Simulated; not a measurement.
# BiW2N4: a trial structure relaxed

Where does BiW2N4 go from the start given, YTi2Ga4 type (I4/mmm, No. 139)?

Method: DFT PBE, scalar-relativistic, plane waves, PAW.

1 further run of the same task is left out (set aside as unsound or not needed).

## Step 1: Starting point

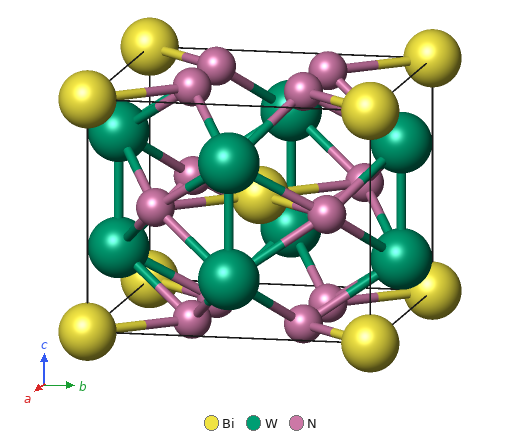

The starting structure, seen slightly off an axis (bismuth yellow, tungsten teal, nitrogen pink). Atoms on the faces are drawn again on the opposite ones. The cell drawn here is the conventional one.

Structure file:

```xyz
7
Lattice="-3.0104 3.0104 2.4596 3.0104 -3.0104 2.4596 3.0104 3.0104 -2.4596" Properties=species:S:1:pos:R:3 pbc="T T T"
Bi    0.0000    0.0000    0.0000
W     0.0000    3.0104    1.2298
W     3.0104    0.0000    1.2298
N     1.8243    1.8243    0.0000
N     1.1861   -1.1861    2.4596
N     1.1861    1.1861    2.4596
N    -1.1861    1.1861    2.4596
```

## Step 2: Quick check of gap, pressure and forces

The input, input.yaml:

```yaml
crystal:
  lattice:
    - [-3.0103843887, 3.0103843887, 2.4596168039]
    - [3.0103843887, -3.0103843887, 2.4596168039]
    - [3.0103843887, 3.0103843887, -2.4596168039]
  atoms:
    - { symbol: Bi, position: [0.0, 0.0, 0.0] }
    - { symbol: W, position: [0.75, 0.25, 0.5] }
    - { symbol: W, position: [0.25, 0.75, 0.5] }
    - { symbol: "N", position: [0.303, 0.303, 0.606] }
    - { symbol: "N", position: [0.303, 0.697, 0.0] }
    - { symbol: "N", position: [0.697, 0.697, 0.394] }
    - { symbol: "N", position: [0.697, 0.303, 0.0] }
basis:
  ecutwfc: 420
kpoints:
  mp_grid: { grid: [6, 6, 6] }
hamiltonian:
  xc: pbe
scf:
  occupations: { method: gaussian, width: 0.1 }
  lower_state_search: "off"
output:
  forces: true
  stress: true
  eigenvalues: true
```

Launch:

```sh
dft run input.yaml --threads 1 --pin off --max-ram 2560MiB --backend cpu --events-out ev --progress --plain --runs-dir out
```

What it wrote, cut to the lines that bear on the results:

```text
Warning: RAYON_NUM_THREADS=1 ignored (pool sized by the plan → 1); use --threads N
[...]
Pseudopotentials: kind: paw
Pseudopotential: Bi, paw, valence charge 15, recommended cutoff 420 eV (normal), Bi.paw
Pseudopotential: W, paw, valence charge 14, recommended cutoff 420 eV (normal), W.paw
Pseudopotential: N, paw, valence charge 5, recommended cutoff 420 eV (normal), N.paw
Functional definition: PBE
[...]
Crystal: 7 atoms, lattice volume = 89.160 Å³
Basis set: ecut = 420 eV, 1721 PW (Γ), exchange–correlation on 72×72×72 points (8 copies of the dense FFT grid, shifted against one another)
Bands: 39, of which v1, the nominal top of the filled ones, is band 32 counted from 1 (31 counted from 0)
Symmetry: 16 space group operations
[...]
E sigma→0 (E₀):  -34689.327407 eV
Entropy (-TS):   -0.030906 eV (-4.415 meV/atom)
Fermi energy:    15.208614 eV
[...]
--- Forces (eV/Å), atoms counted from 1 ---
  atom   1  Bi    -0.00000000     0.00000000     0.00000000
  atom   2  W      0.00000000    -0.00000000     0.00000000
  atom   3  W     -0.00000000     0.00000000     0.00000000
  atom   4  N     -0.74052599    -0.74052599    -0.00000000
  atom   5  N      0.74052599    -0.74052599     0.00000000
  atom   6  N      0.74052599     0.74052599     0.00000000
  atom   7  N     -0.74052599     0.74052599     0.00000000
[...]
--- Stress (GPa, compression-positive) ---
      -22.902331       0.000000      -0.000000
        0.000000     -22.902331       0.000000
        0.000000       0.000000      10.192016
  P = ⅓ Tr σ = -11.8709 GPa (-118.709 kbar)
--- Band table (eV; the first three rows and the last of 30) ---
[...]
```

Wall time 10 s (1 thread of Arm Neoverse N1, shared host); peak memory 0.4 GiB.

From the probe: pressure -11.9 GPa, largest force 1.05 eV/Å, gap on this mesh none (metal). With stress or forces this large, a rough relaxation on a coarse mesh goes ahead of the careful one.

[end of part 1 of 3]
